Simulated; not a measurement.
## ZnSe: one change and its effect

System: ZnSe (F-43m, 2 atoms in the cell).
Method of run A: DFT, PBE, all-electron PAW with datasets made for the crystal, scalar-relativistic, no spin polarisation.

Its volume is 0.55 times that of the source entry. Text and figures count atoms from 1; the logs count them from 0 in places.

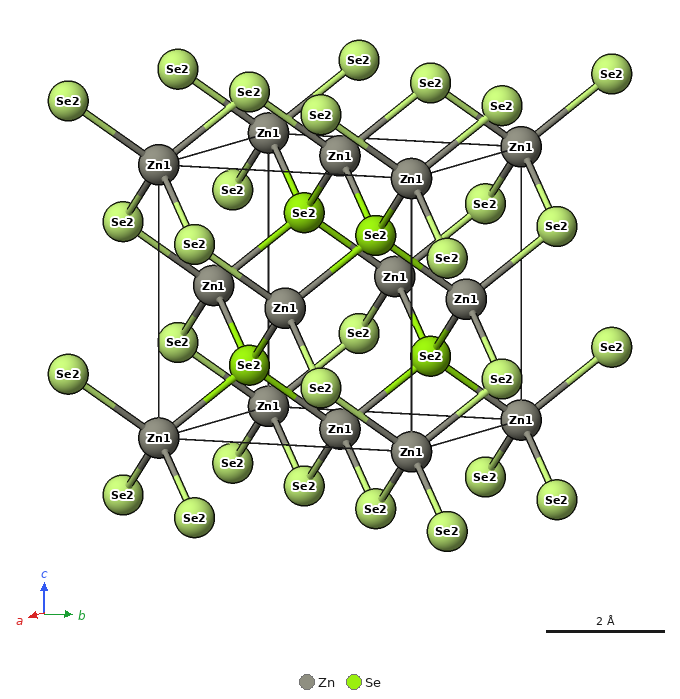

Fig. 1: The input geometry (ball-and-stick view of the cell 4 times as large as that of the calculation, set on its symmetry axes, seen slightly off an axis; neighbours outside the cell are drawn fainter; atoms are numbered from 1 in the order of the input). Near neighbours in the crystal (not all of them lie inside the picture): Zn has 4 Se at 2.03 Å; Se has 4 Zn at 2.03 Å.

The input, run A:
```yaml
crystal:
  lattice:
    - [0.0, 2.3484696049, 2.3484696049]
    - [2.3484696049, 0.0, 2.3484696049]
    - [2.3484696049, 2.3484696049, 0.0]
  atoms:
    - { symbol: Zn, position: [0.0, 0.0, 0.0] }
    - { symbol: Se, position: [0.25, 0.25, 0.25] }
kpoints:
  mp_grid: { grid: [11, 11, 11] }
scf:
  occupations: { method: fermi_dirac, width: 0.1 }
hamiltonian:
  xc: pbe
  pseudopotentials: { kind: all_electron, datasets: crystal }
output:
  forces: true
  stress: true
  eigenvalues: true
```

Command:
```bash
dft run input.yaml --threads 1 --pin off --max-ram 2048MiB --backend cpu --events-out ev --progress --plain --runs-dir out
```

Hardware: 1 thread of Intel Xeon (Sapphire Rapids), 64 GiB of memory available, shared host.

Output, shortened to warnings, some set-up lines, iterations and results (run A):
```
Basis set: ecut = 400 eV, 459 PW (Γ), exchange–correlation on 54×54×54 points (8 copies of the dense FFT grid, shifted against one another)
Symmetry: 24 space group operations
k-points: 56 of 1331 (time reversal used)
Initial density: superposition of atomic densities (neutral atoms: chi_scale 0, normalization atom)
[...]
SCF iter   1: F=—  HF=-114995.571309 eV  |F-HF|=—  |Δ(HF+E_count)|=         —  Δρ=8.00e-2  dr2=1.43e0  ethr=1.10e-2  ⟨swp⟩=3.9  Hψ=4769  notcnv=0
SCF iter   2: F=—  HF=-114995.217165 eV  |F-HF|=—  |Δ(HF+E_count)|=   3.54e-1  Δρ=2.35e-2  dr2=1.09e-1  ethr=6.01e-4  ⟨swp⟩=2.0  Hψ=3463  notcnv=0  defer=1
SCF iter   3: F=—  HF=-114995.166695 eV  |F-HF|=—  |Δ(HF+E_count)|=   5.05e-2  Δρ=2.67e-2  dr2=1.23e-1  ethr=6.01e-4  ⟨swp⟩=3.0  Hψ=2029  notcnv=0
SCF iter   4: F=—  HF=-114995.108385 eV  |F-HF|=—  |Δ(HF+E_count)|=   5.83e-2  Δρ=2.72e-3  dr2=1.47e-3  ethr=6.01e-4  ⟨swp⟩=3.0  Hψ=1897  notcnv=0
SCF iter   5: F=—  HF=-114995.108716 eV  |F-HF|=—  |Δ(HF+E_count)|=   3.31e-4  Δρ=9.25e-4  dr2=1.48e-4  ethr=8.15e-6  ⟨swp⟩=3.0  Hψ=1727  notcnv=0
SCF iter   6: F=—  HF=-114995.108703 eV  |F-HF|=—  |Δ(HF+E_count)|=   1.32e-5  Δρ=3.69e-4  dr2=1.90e-5  ethr=8.24e-7  ⟨swp⟩=2.1  Hψ=1633  notcnv=0
SCF iter   7: F=—  HF=-114995.108706 eV  |F-HF|=—  |Δ(HF+E_count)|=   3.51e-6  Δρ=4.44e-5  dr2=3.05e-7  ethr=1.05e-7  ⟨swp⟩=3.0  Hψ=1399  notcnv=0
SCF iter   8: F=-114995.108706 eV  HF=-114995.108706 eV  |F-HF|=1.57e-8  |Δ(HF+E_count)|=   1.28e-7  Δρ=1.05e-5  dr2=1.47e-8  ethr=1.70e-9  ⟨swp⟩=3.0  Hψ=1621  notcnv=0
SCF 1 converged in 8 iterations: F = -114995.108704 eV  dr2 = 1.47e-8
  Residual-converged pass: ⟨swp⟩=3.7  Hψ=1789  notcnv=0  max |occ|·‖R‖ = 5.2e-6 eV (tolerance 5.3e-6 eV)  dr2=1.45e-8  dr2_onsite=2.11e-8  max |Δocc| = 1.9e-9
SCF converged after 8 iterations
Free energy (F): -114995.108704 eV
Harris-Foulkes:  -114995.108704 eV  (|F-HF|=1.57e-8)
Internal energy: -114995.108662 eV  (E = F + TS)
E sigma→0 (E₀):  -114995.108683 eV
Entropy (-TS):   -0.000042 eV (-0.021 meV/atom)
Past the cutoff: the bands carry plane waves up to 1.75 times it, of which those up to 1.5 times it add -0.000191 eV an atom, each by itself; the spheres take 0.000260 eV an atom off the energy for waves past 1.75 times it
By the cutoff:   a pressure is off by up to 0.009 GPa (1.2 times the spheres' own share and the shells' term, over an atom's volume, and 0.004 GPa: a bound that held against runs at twice the plane waves)
Past the cutoffs: a stress includes 0.0039 GPa for waves and charges beyond them, in addition to the slope of what the spheres take
In the spheres:  the bands' charges fall short by 3.3e-7 e at most (sound up to 1e-3), those of shells solved beside the bands by 3.0e-7 e (sound up to 5e-4)
Fermi energy:    20.267923 eV
--- Per-component energies (eV) ---
  E_band       = 192.727530
  E_kinetic    = 232.674495
  E_local      = -10742.640344  (includes V_loc(G=0)·N_el)
  E_nonlocal   = 93.321577
  E_hartree    = 5076.188473
  E_xc         = -176.201823
  E_vxc        = -188.210124  (∫ρ·V_xc dr)
  E_paw        = -121222.030214  (= ΣΔE_a)
  E_vpaw       = -19137.809244  (= ΣTr[D̂ρ^β])
  E_ewald      = -8039.447144
  E_smearing   = -0.000042  (= −TS)
  E_closure    = 19783.026318  (closes the sum)
  Σ components = -114995.108704   (vs F -114995.108704, Δ=1.46e-11)
  The terms above E_closure are by the made datasets' own strengths, without shells solved beside the bands.
--- Forces (eV/Å), atoms counted from 1 ---
  atom   1  Zn     0.00000000     0.00000000    -0.00000000
  atom   2  Se    -0.00000000     0.00000000    -0.00000000
  max |Σ_I F_I| component: 2.21e-16 eV/Å
--- Stress (GPa, compression-positive) ---
      131.045853      -0.000000      -0.000000
       -0.000000     131.045853       0.000000
        0.000000       0.000000     131.045853
  P = ⅓ Tr σ = 131.0459 GPa (1310.459 kbar)
  It holds what live shells' own plane waves past their cutoff add
```

Run B used a changed input.

The two runs side by side:

| quantity | run A | run B |
| --- | --- | --- |
| outcome | converged | converged |
| free energy per atom (eV) | −57497.5544 | −4491.4729 |
| pressure (GPa) | 131.05 | 131.54 |
| largest force (eV/Å) | 0.000 | 0.000 |
| SCF iterations | 8 | 7 |
| irreducible k-points | 56 | 56 |
| plane waves at Γ | 459 | 2397 |
| wall time (shared host) | 11 s | 7.2 s |

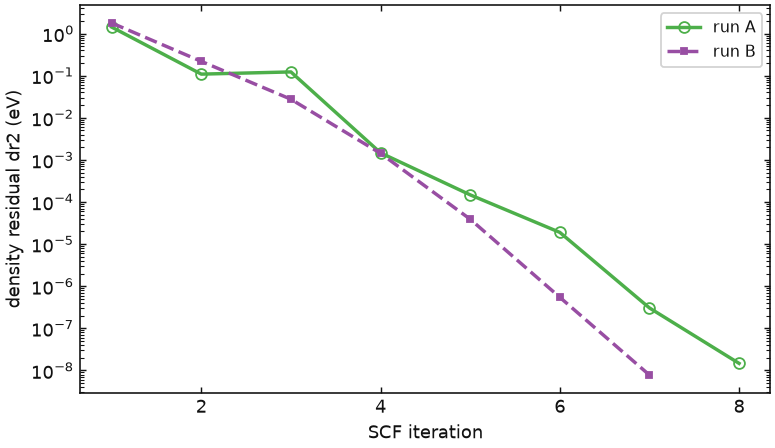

Fig. 2: Convergence of the two runs: density residual dr2 against the SCF iteration. Run A takes 8 iterations in all, and run B takes 7.

Which change of the input explains these differences?

The change (lines with − go, lines with + come):
```diff
-  pseudopotentials: { kind: all_electron, datasets: crystal }
+  pseudopotentials: { kind: nc }
```

The total energies belong to different models, so their difference says nothing on which is more stable or more accurate. The pressure goes from 131.05 to 131.54 GPa. The SCF takes 7 iterations against 8. The plane waves at Γ go from 459 to 2397. On the same kind of shared host run B took about 0.66 times as long. The two runs start from different initial densities, which also moves the count.

Output, shortened to warnings, some set-up lines, iterations and results (run B):
```
Basis set: ecut = 1170.089609 eV, 2397 PW (Γ), exchange–correlation on 80×80×80 points (8 copies of the dense FFT grid, shifted against one another)
Symmetry: 24 space group operations
k-points: 56 of 1331 (time reversal used)
Initial density: superposition of atomic densities (chi_scale 0.1, normalization cell, long waves kept (reshape's long-wave potential 0.00 eV rms))
[...]
SCF iter   1: F=—  HF=-8983.609065 eV  |F-HF|=—  |Δ(HF+E_count)|=         —  Δρ=1.06e-1  dr2=1.79e0  ethr=3.10e-3  ⟨swp⟩=6.5  Hψ=6096  notcnv=0
SCF iter   2: F=—  HF=-8983.008768 eV  |F-HF|=—  |Δ(HF+E_count)|=   6.00e-1  Δρ=4.12e-2  dr2=2.19e-1  ethr=3.10e-3  ⟨swp⟩=3.1  Hψ=3353  notcnv=0
SCF iter   3: F=—  HF=-8982.950182 eV  |F-HF|=—  |Δ(HF+E_count)|=   5.86e-2  Δρ=1.55e-2  dr2=2.76e-2  ethr=6.08e-4  ⟨swp⟩=2.0  Hψ=2149  notcnv=0
SCF iter   4: F=—  HF=-8982.945874 eV  |F-HF|=—  |Δ(HF+E_count)|=   4.31e-3  Δρ=3.88e-3  dr2=1.43e-3  ethr=7.67e-5  ⟨swp⟩=1.8  Hψ=1932  notcnv=0
SCF iter   5: F=—  HF=-8982.945821 eV  |F-HF|=—  |Δ(HF+E_count)|=   5.23e-5  Δρ=7.99e-4  dr2=3.91e-5  ethr=3.97e-6  ⟨swp⟩=2.8  Hψ=2120  notcnv=0
SCF iter   6: F=—  HF=-8982.945848 eV  |F-HF|=—  |Δ(HF+E_count)|=   2.67e-5  Δρ=5.95e-5  dr2=5.46e-7  ethr=1.09e-7  ⟨swp⟩=2.0  Hψ=1640  notcnv=0
SCF iter   7: F=-8982.945848 eV  HF=-8982.945848 eV  |F-HF|=6.55e-9  |Δ(HF+E_count)|=   4.00e-8  Δρ=9.79e-6  dr2=7.77e-9  ethr=2.78e-10  ⟨swp⟩=7.8  Hψ=6135  notcnv=0
SCF 1 converged in 7 iterations: F = -8982.945848 eV  dr2 = 7.77e-9
SCF converged after 7 iterations
Free energy (F): -8982.945848 eV
Harris-Foulkes:  -8982.945848 eV  (|F-HF|=6.55e-9)
Internal energy: -8982.945806 eV  (E = F + TS)
E sigma→0 (E₀):  -8982.945827 eV
Entropy (-TS):   -0.000042 eV (-0.021 meV/atom)
Fermi energy:    20.883891 eV
--- Per-component energies (eV) ---
  E_band       = -672.972952
  E_kinetic    = 4665.875906
  E_local      = -7215.775887  (includes V_loc(G=0)·N_el)
  E_nonlocal   = -2553.967047
  E_hartree    = 2798.019761
  E_xc         = -1279.984324
  E_vxc        = -1165.140725  (∫ρ·V_xc dr)
  E_ewald      = -5397.114216
  E_smearing   = -0.000042  (= −TS)
  E_closure    = -0.000000  (closes the sum)
  Σ components = -8982.945848   (vs F -8982.945848, Δ=0.00e0)
--- Forces (eV/Å), atoms counted from 1 ---
  atom   1  Zn     0.00000000    -0.00000000     0.00000000
  atom   2  Se    -0.00000000    -0.00000000     0.00000000
  max |Σ_I F_I| component: 1.48e-16 eV/Å
--- Stress (GPa, compression-positive) ---
      131.536577      -0.000000       0.000000
        0.000000     131.536577       0.000000
       -0.000000       0.000000     131.536577
  P = ⅓ Tr σ = 131.5366 GPa (1315.366 kbar)
```

For run A: The cell is under a pressure of 131 GPa at this level, so it is not at its equilibrium volume. For run B: The cell is under a pressure of 132 GPa at this level, so it is not at its equilibrium volume.
